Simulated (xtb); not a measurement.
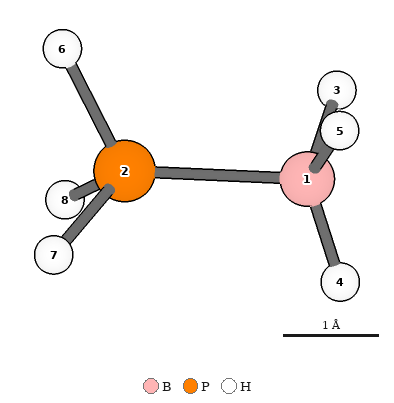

*The input geometry (ball-and-stick view, seen at a tilt; atoms are numbered from 1 in the order of the input).*

Bond lengths as drawn: B–H 1.17 to 1.31 Å, B–P 1.93 Å and H–P 1.29 to 1.55 Å.

# Geometry relaxation, with input and output: BPH₆ (part 1 of 3)

The run: geometry relaxation of BPH₆. Method and program: GFN2-xTB (xtb 6.7.1 later snapshot).

The program's output
```
* xtb version 6.7.1
   ID    Z sym.   atoms
    1    5 B      1
    2   15 P      2
    3    1 H      3-8

           -------------------------------------------------
          |                Calculation Setup                |
           -------------------------------------------------

          program call               : xtb struc.xyz --gfn 2 --ohess normal
          coordinate file            : struc.xyz
          omp threads                :                     1

           -------------------------------------------------
          |                 G F N 2 - x T B                 |
           -------------------------------------------------

      * Hamiltonian:
        H0-scaling (s, p, d)           1.850000    2.230000    2.230000
        zeta-weighting                 0.500000
      * Dispersion:
        s8                             2.700000
        a1                             0.520000
        a2                             5.000000
        s9                             5.000000
      * Repulsion:
        kExp                           1.500000    1.000000
        rExp                           1.000000
      * Coulomb:
        alpha                          2.000000
        third order                    shell-resolved
        anisotropic                    true
        a3                             3.000000
        a5                             4.000000
        cn-shift                       1.200000
        cn-exp                         4.000000
        max-rad                        5.000000

          ...................................................
          :                      SETUP                      :
          :.................................................:
          :  # basis functions                  20          :
          :  # atomic orbitals                  19          :
          :  # shells                           11          :
          :  # electrons                        14          :
          :  max. iterations                   250          :
          :  Hamiltonian                  GFN2-xTB          :
          :  restarted?                      false          :
          :  GBSA solvation                  false          :
          :  PC potential                    false          :
          :  electronic temp.          300.0000000     K    :
          :  accuracy                    1.0000000          :
          :  -> integral cutoff          0.2500000E+02      :
          :  -> integral neglect         0.1000000E-07      :
          :  -> SCF convergence          0.1000000E-05 Eh   :
          :  -> wf. convergence          0.1000000E-03 e    :
          :  Broyden damping             0.4000000          :
          :  net charge                          0          :
          :  unpaired electrons                  0          :
          ...................................................

 iter      E             dE          RMSdq      gap      omega  full diag
   1     -6.6247642 -0.662476E+01  0.104E+01    4.64       0.0  T
   2     -6.7805666 -0.155802E+00  0.619E+00    5.41       1.0  T
   3     -6.8049867 -0.244201E-01  0.382E+00    4.18       1.0  T
   4     -6.8150426 -0.100559E-01  0.124E+00    3.94       1.0  T
   5     -6.8100342  0.500833E-02  0.186E+00    3.82       1.0  T
   6     -6.8239011 -0.138669E-01  0.123E-01    3.99       1.0  T
   7     -6.8238764  0.247363E-04  0.136E-01    3.99       1.0  T
   8     -6.8239078 -0.313752E-04  0.968E-03    4.00       3.7  T
   9     -6.8239075  0.293808E-06  0.933E-03    3.99       3.8  T
  10     -6.8239079 -0.369266E-06  0.136E-03    3.99      26.0  T
  11     -6.8239079 -0.707728E-09  0.436E-04    3.99      81.1  T
  12     -6.8239079 -0.132184E-09  0.627E-05    3.99     563.5  T

   *** convergence criteria satisfied after 12 iterations ***

         #    Occupation            Energy/Eh            Energy/eV
      -------------------------------------------------------------
         1        2.0000           -0.6781166             -18.4525
         2        2.0000           -0.5036846             -13.7060
         3        2.0000           -0.4813051             -13.0970
         4        2.0000           -0.4774352             -12.9917
         5        2.0000           -0.4116971             -11.2028
         6        2.0000           -0.3930854             -10.6964
         7        2.0000           -0.3762719             -10.2389 (HOMO)
         8                         -0.2295186              -6.2455 (LUMO)
         9                         -0.1812998              -4.9334
        10                         -0.1025685              -2.7910
        11                         -0.0450907              -1.2270
        12                         -0.0202860              -0.5520
       ...                                ...                  ...
        19                          1.2098032              32.9204
      -------------------------------------------------------------
                  HL-Gap            0.1467533 Eh            3.9934 eV
             Fermi-level           -0.3028953 Eh           -8.2422 eV

 SCC (total)                   0 d,  0 h,  0 min,  0.003 sec
 SCC setup                      ...        0 min,  0.000 sec (  1.973%)
 Dispersion                     ...        0 min,  0.000 sec (  1.032%)
 classical contributions        ...        0 min,  0.000 sec (  0.260%)
 integral evaluation            ...        0 min,  0.000 sec ( 11.412%)
 iterations                     ...        0 min,  0.002 sec ( 62.248%)
 molecular gradient             ...        0 min,  0.001 sec ( 20.473%)
 printout                       ...        0 min,  0.000 sec (  2.150%)

         :::::::::::::::::::::::::::::::::::::::::::::::::::::
         ::                     SUMMARY                     ::
         :::::::::::::::::::::::::::::::::::::::::::::::::::::
         :: total energy              -6.770453397985 Eh    ::
         :: gradient norm              0.137111032331 Eh/a0 ::
         :: HOMO-LUMO gap              3.993360701085 eV    ::
         ::.................................................::
         :: SCC energy                -6.823907086743 Eh    ::
         :: -> isotropic ES            0.034778675295 Eh    ::
         :: -> anisotropic ES          0.008319137519 Eh    ::
         :: -> anisotropic XC          0.005693830444 Eh    ::
         :: -> dispersion             -0.003444868441 Eh    ::
         :: repulsion energy           0.053453688758 Eh    ::
         :: add. restraining           0.000000000000 Eh    ::
         :: total charge              -0.000000000000 e     ::
         :::::::::::::::::::::::::::::::::::::::::::::::::::::

      -----------------------------------------------------------
     |                   =====================                   |
     |                        A N C O P T                        |
     |                   =====================                   |
     |               Approximate Normal Coordinate               |
     |                Rational Function Optimizer                |
      -----------------------------------------------------------

          ...................................................
          :                      SETUP                      :
          :.................................................:
          :   optimization level            normal          :
          :   max. optcycles                   200          :
          :   ANC micro-cycles                  20          :
          :   degrees of freedom                18          :
          :.................................................:
          :   RF solver                   davidson          :
          :   write xtbopt.log                true          :
          :   linear?                        false          :
          :   energy convergence         0.5000000E-05 Eh   :
          :   grad. convergence          0.1000000E-02 Eh/α :
          :   maximum RF displ.          1.0000000          :
          :   Hlow (freq-cutoff)         0.1000000E-01      :
          :   Hmax (freq-cutoff)         5.0000000          :
          :   S6 in model hess.         20.0000000          :
          ...................................................

generating ANC from exact Hessian ...
Using Lindh-Hessian (1995)
 Shifting diagonal of input Hessian by    8.3890620135551285E-003
 Lowest  eigenvalues of input Hessian
    0.000000    0.000000    0.000000    0.000000    0.000000    0.000000
    0.010000    0.013672    0.016577    0.017741    0.021185    0.029345
    0.031685    0.041639    0.044810    0.054659    0.068009    0.206108
 Highest eigenvalues
    0.336410    0.408118    0.527375    0.620325    0.799037    1.053947

........................................................................
.............................. CYCLE    1 ..............................
........................................................................

 iter      E             dE          RMSdq      gap      omega  full diag
   1     -6.8239079 -0.682391E+01  0.251E-05    3.99       0.0  T
   2     -6.8239079 -0.444089E-12  0.155E-05    3.99    2285.9  T
   3     -6.8239079 -0.142997E-12  0.821E-06    3.99    4307.3  T
     SCC iter.                  ...        0 min,  0.001 sec
     gradient                   ...        0 min,  0.000 sec
 * total energy  :    -6.7704534 Eh     change       -0.6198597E-11 Eh
   gradient norm :     0.1371110 Eh/α   predicted     0.0000000E+00 (-100.00%)
   displ. norm   :     0.3983628 α      lambda       -0.3566312E-01
   maximum displ.:     0.2414324 α      in ANC's #7, #12, #11, ...

........................................................................
.............................. CYCLE    2 ..............................
........................................................................

 iter      E             dE          RMSdq      gap      omega  full diag
   1     -6.8493072 -0.684931E+01  0.142E+00    4.98       0.0  T
   2     -6.8497825 -0.475347E-03  0.792E-01    5.01       1.0  T
   3     -6.8498280 -0.454302E-04  0.199E-01    5.05       1.0  T
   4     -6.8498268  0.114469E-05  0.104E-01    5.03       1.0  T
   5     -6.8498412 -0.143898E-04  0.303E-02    5.04       1.2  T
   6     -6.8498413 -0.667451E-07  0.357E-03    5.04       9.9  T
   7     -6.8498413 -0.413733E-08  0.109E-03    5.04      32.5  T
   8     -6.8498413 -0.757306E-09  0.228E-04    5.04     155.4  T
   9     -6.8498413 -0.326779E-10  0.348E-05    5.04    1015.1  T
     SCC iter.                  ...        0 min,  0.001 sec
     gradient                   ...        0 min,  0.000 sec
 * total energy  :    -6.7933149 Eh     change       -0.2286146E-01 Eh
   gradient norm :     0.0497084 Eh/α   predicted    -0.2066129E-01 (  -9.62%)
   displ. norm   :     0.3623464 α      lambda       -0.1262391E-01
   maximum displ.:     0.2061379 α      in ANC's #7, #12, #5, ...

........................................................................
.............................. CYCLE    3 ..............................
........................................................................

 iter      E             dE          RMSdq      gap      omega  full diag
   1     -6.8716767 -0.687168E+01  0.816E-01    5.34       0.0  T
   2     -6.8719109 -0.234183E-03  0.532E-01    5.28       1.0  T
   3     -6.8718716  0.393573E-04  0.247E-01    5.32       1.0  T
   4     -6.8719761 -0.104508E-03  0.537E-02    5.29       1.0  T
   5     -6.8719778 -0.172468E-05  0.774E-03    5.29       4.6  T
   6     -6.8719778 -0.264618E-07  0.167E-03    5.29      21.2  T
   7     -6.8719778 -0.111587E-08  0.495E-04    5.29      71.5  T
   8     -6.8719778 -0.843645E-10  0.107E-04    5.29     331.4  T
     SCC iter.                  ...        0 min,  0.001 sec
     gradient                   ...        0 min,  0.000 sec
 * total energy  :    -6.7953555 Eh     change       -0.2040614E-02 Eh
   gradient norm :     0.0362932 Eh/α   predicted    -0.7140685E-02 ( 249.93%)
   displ. norm   :     0.1871414 α      lambda       -0.4872571E-02
   maximum displ.:     0.1183082 α      in ANC's #7, #12, #4, ...

........................................................................
.............................. CYCLE    4 ..............................
........................................................................

 iter      E             dE          RMSdq      gap      omega  full diag
   1     -6.8629005 -0.686290E+01  0.415E-01    5.28       0.0  T
   2     -6.8629395 -0.390442E-04  0.268E-01    5.32       1.0  T
   3     -6.8629170  0.224620E-04  0.125E-01    5.30       1.0  T
   4     -6.8629512 -0.341290E-04  0.265E-02    5.31       1.3  T
   5     -6.8629518 -0.639087E-06  0.340E-03    5.31      10.4  T
   6     -6.8629518 -0.365981E-08  0.811E-04    5.31      43.6  T
   7     -6.8629518 -0.290257E-09  0.180E-04    5.31     196.1  T
     SCC iter.                  ...        0 min,  0.001 sec
     gradient                   ...        0 min,  0.000 sec
 * total energy  :    -6.7974605 Eh     change       -0.2104989E-02 Eh
   gradient norm :     0.0050965 Eh/α   predicted    -0.2521609E-02 (  19.79%)
   displ. norm   :     0.0495724 α      lambda       -0.9944143E-04
   maximum displ.:     0.0365062 α      in ANC's #2, #1, #9, ...

........................................................................
.............................. CYCLE    5 ..............................
........................................................................

 iter      E             dE          RMSdq      gap      omega  full diag
   1     -6.8638291 -0.686383E+01  0.103E-01    5.33       0.0  T
   2     -6.8638302 -0.107640E-05  0.610E-02    5.33       1.0  T
   3     -6.8638303 -0.910439E-07  0.997E-03    5.33       3.5  T
   4     -6.8638303 -0.236774E-07  0.430E-03    5.33       8.2  T
   5     -6.8638304 -0.368123E-07  0.914E-04    5.33      38.7  T
   6     -6.8638304 -0.280536E-09  0.177E-04    5.33     199.4  T
     SCC iter.                  ...        0 min,  0.000 sec
     gradient                   ...        0 min,  0.000 sec
 * total energy  :    -6.7975119 Eh     change       -0.5139115E-04 Eh
   gradient norm :     0.0015547 Eh/α   predicted    -0.4984208E-04 (  -3.01%)
   displ. norm   :     0.0675019 α      lambda       -0.3539486E-04
   maximum displ.:     0.0338050 α      in ANC's #3, #4, #1, ...
```

The xtb run behind this (8 atoms in its input) took 0.1 s (wall time) on one thread of Arm Neoverse V1. Launch command: `xtb struc.xyz --gfn 2 --ohess normal | tee out.txt`. The host was shared with other jobs.
